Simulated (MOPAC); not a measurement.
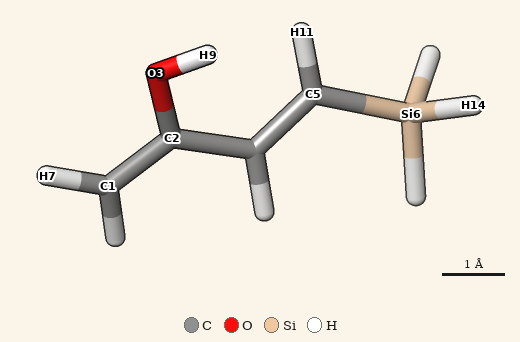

The structure as given in the input (stick view, seen at a tilt; atoms are numbered from 1 in the order of the input). Bond lengths as drawn: C–C 1.33 to 1.46 Å, C–H 1.09 to 1.11 Å, C–O 1.39 Å, C–Si 1.76 Å, H–O 0.97 Å and H–Si 1.46 Å.

**Property calculation, with input and output: C₄H₈OSi**

C₄H₈OSi, SMILES C=C(O)C=C[SiH3], computed with AM1, closed shell (MOPAC 23.2.5).

The geometry was optimised with AM1.

**Input (run.mop)**
```
AM1 ENPART MULLIK 1SCF LOCALIZE AUX(PRECISION=6) THREADS=1


C 0.000000 1 0.000000 1 0.000000 1
C 1.345242 1 0.000000 1 0.000000 1
O 1.978789 1 1.231650 1 0.000000 1
C 2.144425 1 -1.221689 1 -0.033776 1
C 3.427318 1 -1.300866 1 -0.389830 1
Si 4.309877 1 -2.825810 1 -0.414686 1
H -0.577307 1 0.931397 1 0.019938 1
H -0.570728 1 -0.933554 1 -0.039402 1
H 2.896968 1 1.094413 1 0.271325 1
H 1.580087 1 -2.128712 1 0.255826 1
H 3.970664 1 -0.392380 1 -0.701353 1
H 3.446025 1 -3.946439 1 -0.042663 1
H 4.852893 1 -3.086216 1 -1.748886 1
H 5.434253 1 -2.781917 1 0.521927 1
```

Hardware: 1 thread of Arm Neoverse N1, 16 GiB of memory available, shared host.

Run as:
```bash
mopac run.mop
```

**The program's output**
```
MOPAC v23.2.5
AM1 CALCULATION RESULTS

 *  AM1        - The AM1 Hamiltonian to be used
 *  1SCF       - DO 1 SCF AND THEN STOP
 *  THREADS=1  - MULTI-THREADING NOT USED
 *  AUX        - OUTPUT AUXILIARY INFORMATION
 *  ENPART     - ENERGY TO BE PARTITIONED INTO COMPONENTS
 *  LOCALIZE   - LOCALIZED ORBITALS TO BE PRINTED
 *  MULLIK     - THE MULLIKEN ANALYSIS TO BE PERFORMED
AM1 ENPART MULLIK 1SCF LOCALIZE AUX(PRECISION=6) THREADS=1

   ATOM   CHEMICAL          X               Y               Z
  NUMBER   SYMBOL      (ANGSTROMS)     (ANGSTROMS)     (ANGSTROMS)

     1       C          0.00000000  *   0.00000000  *   0.00000000  *
     2       C          1.34524200  *   0.00000000  *   0.00000000  *
     3       O          1.97878900  *   1.23165000  *   0.00000000  *
     4       C          2.14442500  *  -1.22168900  *  -0.03377600  *
     5       C          3.42731800  *  -1.30086600  *  -0.38983000  *
     6      Si          4.30987700  *  -2.82581000  *  -0.41468600  *
     7       H         -0.57730700  *   0.93139700  *   0.01993800  *
     8       H         -0.57072800  *  -0.93355400  *  -0.03940200  *
     9       H          2.89696800  *   1.09441300  *   0.27132500  *
    10       H          1.58008700  *  -2.12871200  *   0.25582600  *
    11       H          3.97066400  *  -0.39238000  *  -0.70135300  *
    12       H          3.44602500  *  -3.94643900  *  -0.04266300  *
    13       H          4.85289300  *  -3.08621600  *  -1.74888600  *
    14       H          5.43425300  *  -2.78191700  *   0.52192700  *

          CARTESIAN COORDINATES

    NO.       ATOM           X           Y           Z

     1         C          0.0000      0.0000      0.0000
     2         C          1.3452      0.0000      0.0000
     3         O          1.9788      1.2316      0.0000
     4         C          2.1444     -1.2217     -0.0338
     5         C          3.4273     -1.3009     -0.3898
     6        Si          4.3099     -2.8258     -0.4147
     7         H         -0.5773      0.9314      0.0199
     8         H         -0.5707     -0.9336     -0.0394
     9         H          2.8970      1.0944      0.2713
    10         H          1.5801     -2.1287      0.2558
    11         H          3.9707     -0.3924     -0.7014
    12         H          3.4460     -3.9464     -0.0427
    13         H          4.8529     -3.0862     -1.7489
    14         H          5.4343     -2.7819      0.5219

           Empirical Formula: C4 H8 O Si  =    14 atoms

      MOLECULAR POINT GROUP   :   C1

      RHF CALCULATION, NO. OF DOUBLY OCCUPIED LEVELS = 17

 -------------------------------------------------------------------------------
 AM1 ENPART MULLIK 1SCF LOCALIZE AUX(PRECISION=6) THREADS=1

     1SCF WAS SPECIFIED, SO BFGS WAS NOT USED
     SCF FIELD WAS ACHIEVED

                              AM1 CALCULATION

          FINAL HEAT OF FORMATION =        -18.34807 KCAL/MOL =     -76.76833 KJ/MOL

          COSMO AREA              =        153.79 SQUARE ANGSTROMS
          COSMO VOLUME            =        147.02 CUBIC ANGSTROMS

          IONIZATION POTENTIAL    =          9.248171 EV
          HOMO LUMO ENERGIES (EV) =         -9.248 -0.080
          NO. OF FILLED LEVELS    =         17
          MOLECULAR WEIGHT        =        100.1921         POINT GROUP:  C1

          MOLECULAR DIMENSIONS (Angstroms)

            Atom       Atom       Distance
            H    14    H     7     7.08375
            H     9    H    12     4.03560
            H    13    H    10     2.33281

          SCF CALCULATIONS        =          1

          WALL-CLOCK TIME         =      0.016 SECONDS
          COMPUTATION TIME        =      0.015 SECONDS

   ATOM   CHEMICAL          X               Y               Z
  NUMBER   SYMBOL      (ANGSTROMS)     (ANGSTROMS)     (ANGSTROMS)

     1       C          0.00000000  *   0.00000000  *   0.00000000  *
     2       C          1.34524200  *   0.00000000  *   0.00000000  *
     3       O          1.97878900  *   1.23165000  *   0.00000000  *
     4       C          2.14442500  *  -1.22168900  *  -0.03377600  *
     5       C          3.42731800  *  -1.30086600  *  -0.38983000  *
     6      Si          4.30987700  *  -2.82581000  *  -0.41468600  *
     7       H         -0.57730700  *   0.93139700  *   0.01993800  *
     8       H         -0.57072800  *  -0.93355400  *  -0.03940200  *
     9       H          2.89696800  *   1.09441300  *   0.27132500  *
    10       H          1.58008700  *  -2.12871200  *   0.25582600  *
    11       H          3.97066400  *  -0.39238000  *  -0.70135300  *
    12       H          3.44602500  *  -3.94643900  *  -0.04266300  *
    13       H          4.85289300  *  -3.08621600  *  -1.74888600  *
    14       H          5.43425300  *  -2.78191700  *   0.52192700  *

                             CARTESIAN COORDINATES

   1    C        0.000000000     0.000000000     0.000000000
   2    C        1.345242000     0.000000000     0.000000000
   3    O        1.978789000     1.231650000     0.000000000
   4    C        2.144425000    -1.221689000    -0.033776000
   5    C        3.427318000    -1.300866000    -0.389830000
   6   Si        4.309877000    -2.825810000    -0.414686000
   7    H       -0.577307000     0.931397000     0.019938000
   8    H       -0.570728000    -0.933554000    -0.039402000
   9    H        2.896968000     1.094413000     0.271325000
  10    H        1.580087000    -2.128712000     0.255826000
  11    H        3.970664000    -0.392380000    -0.701353000
  12    H        3.446025000    -3.946439000    -0.042663000
  13    H        4.852893000    -3.086216000    -1.748886000
  14    H        5.434253000    -2.781917000     0.521927000

           Empirical Formula: C4 H8 O Si  =    14 atoms

      MOLECULAR POINT GROUP   :   C1

                  EIGENVALUES
 -39.30428 -34.23422 -31.18036 -23.48529 -20.84572 -18.46077 -16.73871 -15.60379
 -15.02608 -14.11836 -13.65388 -13.35610 -12.88156 -12.05148 -11.77754 -11.08080
  -9.24817  -0.07960   1.45110   1.54120   1.57670   2.02686   2.14567   3.18793
   3.67660   3.79387   4.68973   4.86231   4.87813   5.06583   5.65292   6.32882

              NET ATOMIC CHARGES AND DIPOLE CONTRIBUTIONS

  ATOM NO.   TYPE          CHARGE      No. of ELECS.   s-Pop       p-Pop
    1          C          -0.244725        4.2447     1.24336     3.00136
    2          C           0.031979        3.9680     1.20115     2.76687
    3          O          -0.264038        6.2640     1.86408     4.39995
    4          C          -0.093842        4.0938     1.22247     2.87138
    5          C          -0.486348        4.4863     1.28203     3.20432
    6         Si           0.869603        3.1304     0.81753     2.31287
    7          H           0.135068        0.8649     0.86493
    8          H           0.124312        0.8757     0.87569
    9          H           0.215469        0.7845     0.78453
   10          H           0.134188        0.8658     0.86581
   11          H           0.125037        0.8750     0.87496
   12          H          -0.186289        1.1863     1.18629
   13          H          -0.178833        1.1788     1.17883
   14          H          -0.181579        1.1816     1.18158
 DIPOLE           X         Y         Z       TOTAL
 POINT-CHG.     0.420    -1.595     0.293     1.676
 HYBRID         0.153     0.458     0.106     0.495
 SUM            0.573    -1.137     0.399     1.335

          ATOMIC ORBITAL ELECTRON POPULATIONS

     Atom    s        px        py        pz
    1  C   1.24336   0.92046   1.03117   1.04973
    2  C   1.20115   0.92201   0.83586   1.00900
    3  O   1.86408   1.27282   1.25958   1.86756
    4  C   1.22247   0.94411   0.96995   0.95732
    5  C   1.28203   1.01100   1.14908   1.04423
    6 Si   0.81753   0.78107   0.71872   0.81308
    7  H   0.86493
    8  H   0.87569
    9  H   0.78453
   10  H   0.86581
   11  H   0.87496
   12  H   1.18629
   13  H   1.17883
   14  H   1.18158

          NUMBER OF ITERATIONS =  12
          LOCALIZATION VALUE =   9.475326783

  NUMBER OF CENTERS  LMO ENERGY     COMPOSITION OF ORBITALS
                                    (AS PERCENT OF THE LMO)

   1    1.0057        -27.80038   O  3 99.71
   2    2.0344        -24.56436   C  2 52.45   C  1 46.52
   3    2.0311        -24.34539   C  4 50.47   C  5 48.75
   4    1.9961        -23.17304   O  3 56.05   C  2 43.22
   5    2.0408        -22.64986   C  2 50.61   C  4 48.36
   6    1.9307        -21.69972   O  3 60.61   H  9 38.81
   7    1.9886        -19.04884   C  4 56.69   H 10 42.60
   8    1.8029        -18.87591   C  5 67.02   SI 6 32.49
   9    1.9952        -18.55305   C  1 55.98   H  8 43.34
  10    1.9880        -18.30430   C  1 56.53   H  7 42.83
  11    2.0147        -18.12686   C  5 55.47   H 11 43.43
  12    1.9375        -13.40385   H 12 59.19   SI 6 40.72
  13    1.9471        -13.36772   H 14 58.90   SI 6 40.82
  14    1.9483        -13.35442   H 13 58.77   SI 6 40.97
  15    1.0790        -13.19308   O  3 96.24   C  2  1.96   C  1  1.72
  16    2.0837        -11.43437   C  5 51.54   C  4 46.27
  17    2.0817        -11.15197   C  1 50.16   C  2 47.81   C  4  1.08

                     LOCALIZED ORBITALS

    ROOT NO.    1           2           3           4           5           6

           -27.80038   -24.56436   -24.34539   -23.17304   -22.64986   -21.69972

  S  C   1  -0.00789     0.41228    -0.01399     0.02935    -0.03486     0.01922
 PX  C   1  -0.00463     0.53776    -0.01575     0.02415    -0.02679     0.01633
 PY  C   1  -0.00401     0.00771    -0.00359    -0.02196    -0.02426    -0.00429
 PZ  C   1   0.01508    -0.07733    -0.01102     0.00394    -0.00342    -0.02069

  S  C   2  -0.01109     0.50597     0.02081    -0.34617     0.46638    -0.00170
 PX  C   2  -0.02213    -0.51077    -0.00962    -0.28759     0.33210     0.04035
 PY  C   2   0.02347     0.02521    -0.03072    -0.47905    -0.42218    -0.03073
 PZ  C   2  -0.01426    -0.08354     0.01124    -0.01407    -0.00886     0.02332

  S  O   3   0.91239    -0.01427     0.00579    -0.21068    -0.00714     0.23343
 PX  O   3  -0.18369    -0.02323     0.00415     0.24799     0.01390     0.68730
 PY  O   3   0.34761     0.02438    -0.01140     0.67368     0.02393    -0.18203
 PZ  O   3  -0.10058    -0.00957     0.00173    -0.02749    -0.00016     0.21468

  S  C   4   0.01920    -0.02991    -0.46233     0.03167     0.40612    -0.02223
 PX  C   4  -0.01644    -0.00843    -0.52277    -0.03492    -0.27926     0.01413
 PY  C   4   0.01930    -0.03155    -0.00345     0.02110     0.49048    -0.02315
 PZ  C   4   0.00064    -0.01958     0.13280    -0.00529     0.00862    -0.00403

  S  C   5   0.00045     0.01113    -0.40161     0.00459    -0.02279    -0.00519
 PX  C   5   0.00303    -0.01062     0.54308     0.00173     0.02284    -0.00667
 PY  C   5   0.00146    -0.00012    -0.07103     0.00500     0.02253    -0.00716
 PZ  C   5   0.00199     0.02519    -0.16188     0.01126    -0.01242     0.00143

  S Si   6   0.00150    -0.00490     0.03131     0.00123     0.02454     0.00063
 PX Si   6  -0.00043     0.00247     0.01474     0.00092    -0.01408    -0.00208
 PY Si   6   0.00200    -0.00632     0.03486     0.00074     0.03411     0.00089
 PZ Si   6   0.00001     0.00269    -0.01083     0.00073    -0.00134     0.00038

  S  H   7   0.00458    -0.03858     0.00855     0.00949     0.03443    -0.00362

  S  H   8   0.00273    -0.04211    -0.00087    -0.03718    -0.00344    -0.00989

  S  H   9   0.00299     0.04771    -0.01415     0.00736    -0.00458     0.62295

  S  H  10  -0.00843     0.00062     0.03908    -0.03028    -0.04236     0.00763

  S  H  11  -0.00368     0.00320     0.02360    -0.00504    -0.01664     0.00980

  S  H  12   0.00060    -0.00094     0.01109     0.00069     0.00272    -0.00117

  S  H  13  -0.00010     0.00301    -0.01660     0.00040    -0.00283     0.00043

  S  H  14  -0.00081    -0.00099    -0.01417    -0.00179    -0.00234     0.00085

    ROOT NO.    7           8           9          10          11          12

           -19.04884   -18.87591   -18.55305   -18.30430   -18.12686   -13.40385

  S  C   1  -0.00629    -0.00452     0.47327     0.47067     0.00147    -0.00067
 PX  C   1   0.00067    -0.00510    -0.27854    -0.29593     0.00232    -0.00094
 PY  C   1   0.00225    -0.00230    -0.50777     0.50602     0.00074     0.00002
 PZ  C   1  -0.01281    -0.00368    -0.01996     0.01139     0.00270    -0.00021

  S  C   2  -0.02644     0.02391    -0.02823    -0.01913    -0.01392     0.00336
 PX  C   2  -0.03283     0.01255    -0.00043     0.00984    -0.00805     0.00258
 PY  C   2  -0.01769    -0.02520    -0.05158     0.05227     0.01683    -0.00198
 PZ  C   2   0.01498     0.00324    -0.00243     0.00009    -0.00115    -0.00022

  S  O   3   0.00819     0.00148     0.01430    -0.00894    -0.00561    -0.00058
 PX  O   3  -0.00920     0.00333    -0.00088     0.00245    -0.01426    -0.00043
 PY  O   3  -0.02505     0.00023    -0.03551     0.02082     0.00522     0.00178
 PZ  O   3  -0.00020     0.00111     0.00495    -0.00275    -0.00443    -0.00018

  S  C   4   0.47757    -0.01965    -0.01105     0.02238    -0.01415    -0.01084
 PX  C   4  -0.29723     0.01109     0.00298    -0.00881    -0.00851    -0.00132
 PY  C   4  -0.47641    -0.04869    -0.00334     0.02654     0.04738     0.00316
 PZ  C   4   0.15346     0.00392    -0.00318     0.00349    -0.00670     0.00174

  S  C   5  -0.02891     0.55643     0.00397    -0.00549     0.41033    -0.00366
 PX  C   5   0.00626     0.29584    -0.00290     0.00502     0.27618    -0.01127
 PY  C   5  -0.02997    -0.52249     0.00145     0.00004     0.53228    -0.00517
 PZ  C   5   0.00252    -0.00477     0.00432    -0.00646    -0.16344     0.00294

  S Si   6  -0.00969     0.30586    -0.00119     0.00373    -0.03759     0.32357
 PX Si   6  -0.01335    -0.24476     0.00087    -0.00247     0.04739    -0.32747
 PY Si   6   0.00044     0.41396    -0.00172     0.00530     0.00457    -0.41900
 PZ Si   6   0.00414     0.00825     0.00022    -0.00065    -0.01469     0.14025

  S  H   7   0.00523     0.00450    -0.03449     0.65445    -0.00236     0.00043

  S  H   8   0.00406    -0.00115     0.65832    -0.03294     0.00150     0.00002

  S  H   9  -0.00180    -0.00877    -0.02084     0.01200     0.02587     0.00072

  S  H  10   0.65266    -0.01856     0.00633    -0.00158     0.04418     0.00936

  S  H  11   0.03917    -0.01073    -0.00098    -0.00191     0.65905     0.02150

  S  H  12  -0.00325    -0.00518    -0.00013     0.00049     0.03203     0.76935

  S  H  13   0.00848    -0.00325     0.00041    -0.00094    -0.00469    -0.00501

  S  H  14   0.00783    -0.00388    -0.00016     0.00002    -0.00304    -0.00501

    ROOT NO.   13          14          15          16          17

           -13.36772   -13.35442   -13.19308   -11.43437   -11.15197

  S  C   1   0.00030     0.00143    -0.01177     0.00456     0.05715
 PX  C   1   0.00031     0.00203    -0.00909     0.00552     0.06242
 PY  C   1  -0.00013     0.00045     0.00535     0.00335    -0.02175
 PZ  C   1   0.01151    -0.00987    -0.13038    -0.07883     0.70279

  S  C   2  -0.00258    -0.00227    -0.00179     0.00234     0.06329
 PX  C   2  -0.00151    -0.00080    -0.02428     0.01007    -0.05306
 PY  C   2   0.00134     0.00313     0.01175     0.01168    -0.01476
 PZ  C   2  -0.00501     0.00412     0.13738     0.07821     0.68637

  S  O   3   0.00032    -0.00040     0.00198    -0.00548     0.00091
 PX  O   3  -0.00047     0.00016    -0.26007    -0.00215     0.00973
 PY  O   3  -0.00156     0.00103     0.13470     0.01271     0.00406
 PZ  O   3   0.00073    -0.00076     0.93625    -0.01002     0.00063

  S  C   4   0.00715     0.00798     0.01242    -0.00785    -0.00769
 PX  C   4  -0.00390     0.01766    -0.01136     0.17196     0.01895
 PY  C   4  -0.00358     0.00736     0.01234     0.09756     0.00198
 PZ  C   4  -0.03996     0.03397    -0.01254     0.65082     0.10205

  S  C   5  -0.00517    -0.00527     0.00292    -0.00570     0.00767
 PX  C   5   0.01277    -0.00152    -0.00020     0.21094    -0.03500
 PY  C   5   0.00525    -0.00310     0.00231     0.10697    -0.01376
 PZ  C   5   0.02532    -0.02801    -0.00722     0.67785    -0.08499

  S Si   6   0.32167     0.32235     0.00010     0.00006    -0.00259
 PX Si   6   0.42271     0.20325     0.00100     0.02300    -0.00159
 PY Si   6   0.01792    -0.09731     0.00012     0.01149    -0.00559
 PZ Si   6   0.35464    -0.50498     0.00081     0.07447    -0.01038

  S  H   7  -0.00016    -0.00114     0.00176    -0.00343    -0.00536

  S  H   8  -0.00000     0.00027     0.00632     0.00056    -0.00582

  S  H   9   0.00023     0.00078    -0.00235     0.01131    -0.01339

  S  H  10   0.00174     0.00146    -0.00676     0.00056    -0.00957

  S  H  11  -0.00095    -0.00169    -0.00602    -0.00204     0.00111

  S  H  12  -0.00495    -0.00491     0.00059     0.00194    -0.00082

  S  H  13  -0.00430     0.76662    -0.00107     0.03457    -0.00875

  S  H  14   0.76747    -0.00426     0.00052    -0.03679     0.00992

          BONDING CONTRIBUTION OF EACH M.O.

  0.0171  1.9683  1.9897  1.9438  1.9441  1.9056  1.9420  1.7570  1.9562  1.9518
  1.9784  1.9255  1.9289  1.9312  0.2181  1.9885  1.9386 -2.0531 -1.8048 -1.9136
 -1.9851 -1.9915 -1.9487 -2.0258 -1.9366 -2.0110 -2.0014 -1.9375 -1.9102 -1.9431
 -1.9177 -1.9047

            For more detail of energy partitioning, add keyword 'LARGE'

                    Total contribution from hydrogen bonds:         0.000 disp.:    0.000 Tot:     0.000 kcal/mol

***  SUMMARY OF ENERGY PARTITION  ***
 ---------------------------------------
     ONE-CENTER TERMS

 ELECTRON-NUCLEAR  (ONE-ELECTRON)        -1437.1091 EV
 ELECTRON-ELECTRON (TWO-ELECTRON)          588.8957 EV

 TOTAL OF ONE-CENTER TERMS                -848.2134 EV
 ---------------------------------------
     TWO-CENTER TERMS

 RESONANCE ENERGY                         -156.1842 EV
 EXCHANGE ENERGY                           -76.4675 EV

 EXCHANGE + RESONANCE ENERGY:             -232.6517 EV

 ELECTRON-ELECTRON REPULSION              2601.6186 EV
 ELECTRON-NUCLEAR ATTRACTION             -5260.8945 EV
 NUCLEAR-NUCLEAR REPULSION                2714.8097 EV

 TOTAL ELECTROSTATIC INTERACTION            55.5339 EV

 GRAND TOTAL OF TWO-CENTER TERMS          -177.1179 EV
 ---------------------------------------
 ETOT (EONE + ETWO)                      -1025.3313 EV

           MULLIKEN POPULATION ANALYSIS

        MULLIKEN POPULATIONS AND CHARGES

      NO.  ATOM   POPULATION      CHARGE
        1    C     4.340343     -0.340343
        2    C     3.977495      0.022505
        3    O     6.315951     -0.315951
        4    C     4.162412     -0.162412
        5    C     4.683103     -0.683103
        6   Si     2.799566      1.200434
        7    H     0.804639      0.195361
        8    H     0.819168      0.180832
        9    H     0.744918      0.255082
       10    H     0.805384      0.194616
       11    H     0.827000      0.173000
       12    H     1.244978     -0.244978
       13    H     1.235666     -0.235666
       14    H     1.239375     -0.239375

 *                    *
 * JOB ENDED NORMALLY *
 *                    *

 TOTAL JOB TIME:             0.04 SECONDS

 == MOPAC DONE ==
```

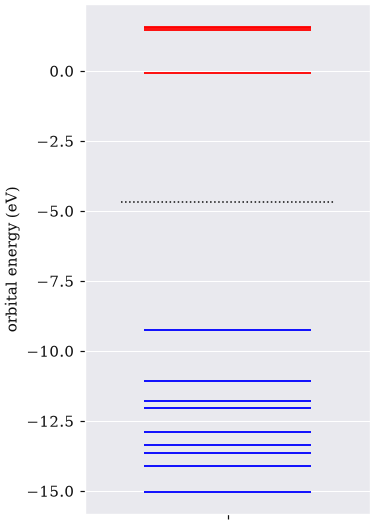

Orbital energies near the frontier; the dotted line parts filled from empty levels, and levels within 0.02 eV of each other stand side by side. Highest filled −9.25 eV, lowest empty −0.08 eV, 9.17 eV apart.

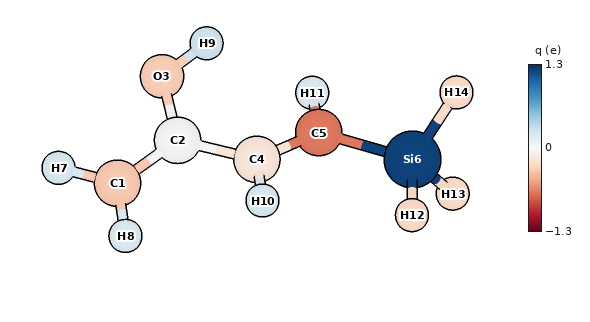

Mulliken charges, as the colour of each atom (ball-and-stick view, seen at a tilt; atoms are numbered from 1 in the order of the input). By element: C −0.68 to +0.02, O −0.32, Si +1.20 and H −0.24 to +0.26 e.

**Results in brief**

```csv
quantity,value
outcome,converged
heat of formation,−18.35 kcal/mol
basis functions,32
HOMO,−9.25 eV
LUMO,−0.08 eV
dipole moment,1.33 D
peak memory,0.071 GiB
```

**Remarks**

MOPAC's energies along a path are heats of formation.
